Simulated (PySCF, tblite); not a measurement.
# C7H9O3P: geometry, infrared bands and NMR shifts

What infrared bands and NMR shifts should C7H9O3P (`COC(=O)c1oc(C)c(C)p1`) show?

Computed with tblite 0.8.0 and PySCF 2.14.0, with density-fitted response routines of our own, on a single molecule in the gas phase. Atoms are numbered from 0 throughout.

**1. Starting geometry**

20 atoms, charge 0, multiplicity 1; geometry from: force field or distance geometry start.

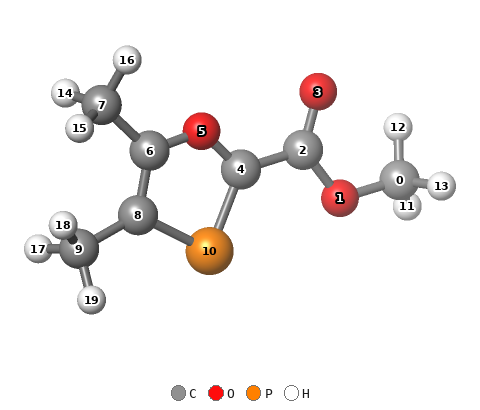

As it starts; carbon grey, oxygen red, phosphorus orange, hydrogen white, atoms numbered.

**2. Geometry optimisation with GFN2-xTB**

Job settings and geometry (Å):

```
{"job": {"kind": "relax", "xc": "GFN2-xTB", "basis": "xTB"}, "charge": 0, "multiplicity": 1}
C      4.279900    -0.138500    -1.389700
O      2.859100    -0.044500    -1.407200
C      2.207100    -0.135900    -0.196100
O      2.787000    -0.275500     0.902100
C      0.721900    -0.040700    -0.226700
O     -0.023800    -0.100700     0.790400
C     -1.277600    -0.011300     0.702700
C     -2.186100    -0.079600     1.921900
C     -1.798100     0.144100    -0.547500
C     -3.268700     0.270200    -0.883700
P     -0.312700     0.174400    -1.709200
H      4.741600     0.620200    -2.074600
H      4.671500     0.130100    -0.360900
H      4.673600    -1.127900    -1.620300
H     -2.380600     0.974000     2.223100
H     -3.122500    -0.631300     1.666500
H     -1.650600    -0.606400     2.748700
H     -3.639400     1.300400    -0.789800
H     -3.867000    -0.369700    -0.220400
H     -3.419700    -0.040700    -1.942100
```

The run is started by

```console
$ OMP_NUM_THREADS=1 python probes_run.py task.json out
```

The driver reads the jobs from task.json and runs them one after another.

**Question.** This job is followed by: GFN2-xTB harmonic vibrations, gas phase; GIAO PBE0/pcSseg-1 NMR shielding, non-relativistic, gas phase. Predict these results of the whole session: strongest single infrared mode (GFN2-xTB); zero-point energy (GFN2-xTB); ¹³C shifts against TMS (PBE0/pcSseg-1); ¹H shifts against TMS (PBE0/pcSseg-1, means over atoms taken as alike); ¹⁷O shifts against H2O (PBE0/pcSseg-1); ³¹P shifts against H3PO4 (PBE0/pcSseg-1); surface potential, least and greatest.

**Answer**, as computed:

```
                                                              quantity                                             value
                             strongest single infrared mode (GFN2-xTB)                             1756 cm⁻¹, 635 km/mol
                                          zero-point energy (GFN2-xTB)                                     92.9 kcal/mol
                                ¹³C shifts against TMS (PBE0/pcSseg-1)  185.9, 166.8, 164.6, 147.0, 50.5, 16.0, 15.0 ppm
¹H shifts against TMS (PBE0/pcSseg-1, means over atoms taken as alike)                              4.13, 2.58, 2.38 ppm
                                ¹⁷O shifts against H2O (PBE0/pcSseg-1)                           391.2, 367.4, 168.8 ppm
                              ³¹P shifts against H3PO4 (PBE0/pcSseg-1)                                         207.7 ppm
                                 surface potential, least and greatest                                -1.81 V and 1.03 V
```

What this shows: Over 97 steps the energy fell by 1.117 eV; of the close pairs, C8–P10 changed most, 1.886 to 1.771 Å. The lowest mode is imaginary (30i cm⁻¹), so the xTB geometry is not a minimum. The strongest single mode, at 1756 cm⁻¹, moves mainly C2 and O3. Unscaled tight-binding wavenumbers are off by several per cent, some by more. Its intensities can rank the bands wrongly. H11, H12, H13 (mean) (hydrogen on a methyl carbon bonded to O) lies farthest downfield among hydrogen, at 4.13 ppm; its carbon carries O, hence the downfield position. At PBE0/pcSseg-1: Shielding is most anisotropic at O3 (span 665 ppm, paramagnetic term -457 ppm). NICS(1)zz of -22 ppm above the planar ring from C4 marks a diatropic (aromatic) ring current. By nearest atom (PBE0/pcSseg-1), the HOMO sits on C4 33 %; C6 22 % and the LUMO on P10 35 %; C4 17 %.

Wall times with 20 atoms in the input: PBE0/pcSseg-1 NMR shielding in PySCF, 42 s, on one thread of AMD EPYC 9R45. The hosts were shared with other jobs.
